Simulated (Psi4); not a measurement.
Polarizability calculation, with input and output: CH4F2NSi (part 1 of 2)

CH4F2NSi, multiplicity 2, SMILES [CH2][Si](N)(F)F, computed with PBE/def2-TZVPD, UKS (Psi4 1.11).

The geometry comes from this level: PBE0-D4/def2-TZVP.

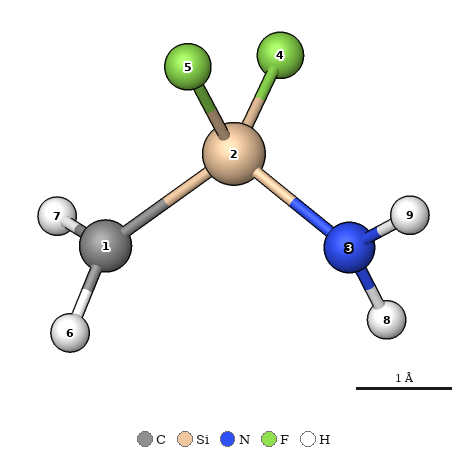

*The structure as given in the input (ball-and-stick view, seen at a tilt; atoms are numbered from 1 in the order of the input).*

Summary:

| quantity | value |
| --- | --- |
| outcome | converged |
| total energy | −584.248040 hartree |
| basis functions | 233 |
| ⟨S²⟩ | 0.753 |
| dipole moment | 2.44 D |
| hardware | 1 thread of Intel Xeon (Granite Rapids), 64 GiB of memory available, shared host |
| wall time | 4.1 min |
| peak memory | 1.3 GiB |

Input file (ch4f2nsi.inp):
```
memory 1.6 GB

molecule molecule1 {
  0 2
  C     -0.763100     1.160900    -0.667300
  Si     0.513100    -0.062600    -0.222300
  N      0.040900    -1.027100     1.079700
  F      0.867500    -0.865400    -1.552600
  F      1.891100     0.605000     0.209000
  H     -1.341000     1.694200     0.079700
  H     -0.975600     1.430100    -1.696400
  H     -0.863600    -1.465700     1.112900
  H      0.719500    -1.515700     1.640200
  units angstrom
  symmetry c1
}

set {
  basis def2-TZVPD
  reference uks
  puream true
  scf_type df
  dft_radial_points 99
  dft_spherical_points 590
  maxiter 100
}

e = properties("pbe", properties=['dipole_polarizabilities'])
print_variables()
```

Launch command:
```bash
psi4 ch4f2nsi.inp ch4f2nsi.out -n 1
```

Log:
```
Psi4 1.11 release

   => Loading Basis Set <=

    Name: DEF2-TZVPD
    Role: ORBITAL
    Keyword: BASIS

         ---------------------------------------------------------
                                   SCF
                              UKS Reference
                        1 Threads,   1525 MiB Core
         ---------------------------------------------------------

  ==> Geometry <==

    Molecular point group: c1
    Full point group: C1

    Geometry (in Angstrom), charge = 0, multiplicity = 2:

       Center              X                  Y                   Z               Mass
    ------------   -----------------  -----------------  -----------------  -----------------
         C           -1.343254409704     1.233875909190    -0.422646557448    12.000000000000
         SI          -0.067054409704     0.010375909190     0.022353442552    27.976926534650
         N           -0.539254409704    -0.954124090810     1.324353442552    14.003074004430
         F            0.287345590296    -0.792424090810    -1.307946557448    18.998403162730
         F            1.310945590296     0.677975909190     0.453653442552    18.998403162730
         H           -1.921154409704     1.767175909190     0.324353442552     1.007825032230
         H           -1.555754409704     1.503075909190    -1.451746557448     1.007825032230
         H           -1.443754409704    -1.392724090810     1.357553442552     1.007825032230
         H            0.139345590296    -1.442724090810     1.884853442552     1.007825032230

  Running in c1 symmetry.

  Rotational constants: A =      0.13333  B =      0.12779  C =      0.11850 [cm^-1]
  Rotational constants: A =   3997.01832  B =   3831.18669  C =   3552.57290 [MHz]
  Nuclear repulsion =  250.669711442249650

  Charge       = 0
  Multiplicity = 2
  Electrons    = 49
  Nalpha       = 25
  Nbeta        = 24

  ==> Algorithm <==

  SCF Algorithm Type is DF.
  DIIS enabled.
  MOM disabled.
  Fractional occupation disabled.
  Guess Type is SAD.
  Energy threshold   = 1.00e-06
  Density threshold  = 1.00e-06
  Integral threshold = 1.00e-12

  ==> Primary Basis <==

  Basis Set: DEF2-TZVPD
    Blend: DEF2-TZVPD
    Number of shells: 89
    Number of basis functions: 233
    Number of Cartesian functions: 263
    Spherical Harmonics?: true
    Max angular momentum: 3

  ==> DFT Potential <==

   => LibXC <=

    Version 7.1.2

   => Composite Functional: PBE <=

    PBE GGA Exchange-Correlation Functional

    Deriv               =              1
    GGA                 =           TRUE
    Meta                =          FALSE

    Exchange Hybrid     =          FALSE
    MP2 Hybrid          =          FALSE

   => Exchange Functionals <=

    1.0000     XC_GGA_X_PBE

   => Correlation Functionals <=

    1.0000     XC_GGA_C_PBE

   => LibXC Density Thresholds  <==

    XC_GGA_C_PBE:  1.00E-12
    XC_GGA_X_PBE:  1.00E-15

   => Molecular Quadrature <=

    Radial Scheme          =       TREUTLER
    Pruning Scheme         =           NONE
    Nuclear Scheme         =       TREUTLER

    Blocking Scheme        =         OCTREE
    BS radius alpha        =              1
    Pruning alpha          =              1
    Radial Points          =             99
    Spherical Points       =            590
    Total Points           =         503174
    Total Blocks           =           3569
    Max Points             =            256
    Max Functions          =            227
    Weights Tolerance      =       1.00E-15

   => Loading Basis Set <=

    Name: (DEF2-TZVPD AUX)
    Role: JKFIT
    Keyword: DF_BASIS_SCF

  ==> Integral Setup <==

  DFHelper Memory: AOs need 0.215 GiB; user supplied 0.215 GiB.
  SCF_SUBTYPE=INCORE selected. In-core MEM_DF algorithm will be used.
  Using in-core AOs.

  ==> MemDFJK: Density-Fitted J/K Matrices <==

    J tasked:                   Yes
    K tasked:                    No
    wK tasked:                   No
    Memory [MiB]:               219
    Algorithm:                 Core
    Schwarz Cutoff:           1E-12
    Mask sparsity (%):       1.6431
    Fitting Condition:        1E-10

   => Auxiliary Basis Set <=

  Basis Set: (DEF2-TZVPD AUX)
    Blend: DEF2-UNIVERSAL-JKFIT
    Number of shells: 162
    Number of basis functions: 506
    Number of Cartesian functions: 603
    Spherical Harmonics?: true
    Max angular momentum: 4

  Cached 33.3% of DFT collocation blocks in 0.834 [GiB].

  Minimum eigenvalue in the overlap matrix is 4.4033109175E-05.
  Reciprocal condition number of the overlap matrix is 4.1356237189E-06.
    Using symmetric orthogonalization.

  ==> Pre-Iterations <==

  SCF Guess: Superposition of Atomic Densities via on-the-fly atomic UHF (no occupation information).

   -------------------------
    Irrep   Nso     Nmo
   -------------------------
     A        233     233
   -------------------------
    Total     233     233
   -------------------------

  ==> Iterations <==

                           Total Energy        Delta E     RMS |[F,P]|

   @DF-UKS iter SAD:  -583.59594909825626   -5.83596e+02   0.00000e+00
   @DF-UKS iter   1:  -583.66543282116515   -6.94837e-02   5.20125e-03 ADIIS/DIIS
   @DF-UKS iter   2:  -582.44599772041965    1.21944e+00   7.84580e-03 ADIIS/DIIS
   @DF-UKS iter   3:  -584.20279286979780   -1.75680e+00   1.31406e-03 ADIIS/DIIS
   @DF-UKS iter   4:  -584.23245626313280   -2.96634e-02   8.32581e-04 ADIIS/DIIS
   @DF-UKS iter   5:  -584.24754281370190   -1.50866e-02   1.77085e-04 ADIIS/DIIS
   @DF-UKS iter   6:  -584.24787420830398   -3.31395e-04   9.10516e-05 DIIS
   @DF-UKS iter   7:  -584.24803733718022   -1.63129e-04   1.11204e-05 DIIS
   @DF-UKS iter   8:  -584.24804004128544   -2.70411e-06   3.03113e-06 DIIS
   @DF-UKS iter   9:  -584.24804023837669   -1.97091e-07   1.86671e-06 DIIS
   @DF-UKS iter  10:  -584.24804028886660   -5.04899e-08   7.38031e-07 DIIS
  Energy and wave function converged.

  ==> Post-Iterations <==

   Electrons on quadrature grid:
      Nalpha   =   25.0000005855 ; deviation = 5.855e-07
      Nbeta    =   24.0000004197 ; deviation = 4.197e-07
      Ntotal   =   49.0000010052 ; deviation = 1.005e-06

   @Spin Contamination Metric:   3.293018187E-03
   @S^2 Expected:                7.500000000E-01
   @S^2 Observed:                7.532930182E-01
   @S   Expected:                5.000000000E-01
   @S   Observed:                5.000000000E-01

    Orbital Energies [Eh]
    ---------------------

    Alpha Occupied:

       1A    -65.452625     2A    -24.247056     3A    -24.243093
       4A    -13.978574     5A     -9.912722     6A     -5.092863
       7A     -3.505129     8A     -3.503418     9A     -3.501153
      10A     -1.093753    11A     -1.073836    12A     -0.790807
      13A     -0.637762    14A     -0.499904    15A     -0.465315
      16A     -0.431801    17A     -0.424357    18A     -0.403122
      19A     -0.388539    20A     -0.372043    21A     -0.362928
      22A     -0.351481    23A     -0.325370    24A     -0.247103
      25A     -0.231029

    Alpha Virtual:

      26A     -0.024690    27A      0.009013    28A      0.028477
      29A      0.038049    30A      0.044134    31A      0.050516
      32A      0.070246    33A      0.072537    34A      0.079762
      35A      0.090691    36A      0.098514    37A      0.112093
      38A      0.113142    39A      0.122803    40A      0.126223
      41A      0.132844    42A      0.136575    43A      0.149655
      44A      0.167948    45A      0.179656    46A      0.186102
      47A      0.204777    48A      0.210352    49A      0.218890
      50A      0.236996    51A      0.241839    52A      0.245665
      53A      0.250563    54A      0.261418    55A      0.266941
      56A      0.270082    57A      0.279495    58A      0.286000
      59A      0.299909    60A      0.313750    61A      0.322922
      62A      0.330073    63A      0.336766    64A      0.348882
      65A      0.351902    66A      0.364170    67A      0.370115
      68A      0.373140    69A      0.388669    70A      0.399876
      71A      0.416286    72A      0.422766    73A      0.432855
      74A      0.452690    75A      0.471273    76A      0.500820
      77A      0.508028    78A      0.523564    79A      0.547126
      80A      0.557720    81A      0.568051    82A      0.577633
      83A      0.585558    84A      0.594462    85A      0.604960
      86A      0.625633    87A      0.635056    88A      0.641582
      89A      0.655300    90A      0.663641    91A      0.683309
      92A      0.694894    93A      0.694934    94A      0.703909
      95A      0.714840    96A      0.732965    97A      0.760472
      98A      0.789615    99A      0.795244   100A      0.811401
     101A      0.833967   102A      0.887952   103A      0.904212
     104A      0.947445   105A      0.948678   106A      0.986322
     107A      1.007597   108A      1.022829   109A      1.040044
     110A      1.056099   111A      1.058931   112A      1.071199
     113A      1.080927   114A      1.146837   115A      1.187027
     116A      1.202545   117A      1.250378   118A      1.258685
     119A      1.269732   120A      1.295510   121A      1.330440
     122A      1.349932   123A      1.375312   124A      1.396890
     125A      1.441915   126A      1.468259   127A      1.477382
     128A      1.483350   129A      1.528082   130A      1.560240
     131A      1.636577   132A      1.668797   133A      1.691239
     134A      1.722885   135A      1.746914   136A      1.794198
     137A      1.821493   138A      1.823875   139A      1.878945
     140A      1.898989   141A      1.937240   142A      1.962816
     143A      1.990001   144A      2.097619   145A      2.121820
     146A      2.148117   147A      2.203152   148A      2.227456
     149A      2.248704   150A      2.261510   151A      2.291675
     152A      2.344814   153A      2.382944   154A      2.400180
     155A      2.470618   156A      2.498722   157A      2.535929
     158A      2.552223   159A      2.569942   160A      2.609532
     161A      2.654652   162A      2.662500   163A      2.706875
     164A      2.751070   165A      2.807019   166A      2.825178
     167A      2.918657   168A      2.952978   169A      3.029553
     170A      3.056002   171A      3.058169   172A      3.144619
     173A      3.191653   174A      3.256150   175A      3.288162
     176A      3.345517   177A      3.369181   178A      3.423098
     179A      3.454077   180A      3.467181   181A      3.494685
     182A      3.521970   183A      3.556281   184A      3.770893
     185A      3.857960   186A      4.045607   187A      4.097618
     188A      4.139880   189A      4.175178   190A      4.224098
     191A      4.266642   192A      4.347793   193A      4.405442
     194A      4.509764   195A      4.686004   196A      4.740330
     197A      4.866164   198A      5.007545   199A      5.021459
     200A      5.268175   201A      5.684485   202A      6.321737
     203A      6.384671   204A      6.606672   205A      6.726169
     206A      6.733744   207A      6.739274   208A      6.743839
     209A      6.756634   210A      6.764858   211A      6.775227
     212A      6.837144   213A      6.864417   214A      6.870735
     215A      6.874591   216A      6.939644   217A      7.185400
```
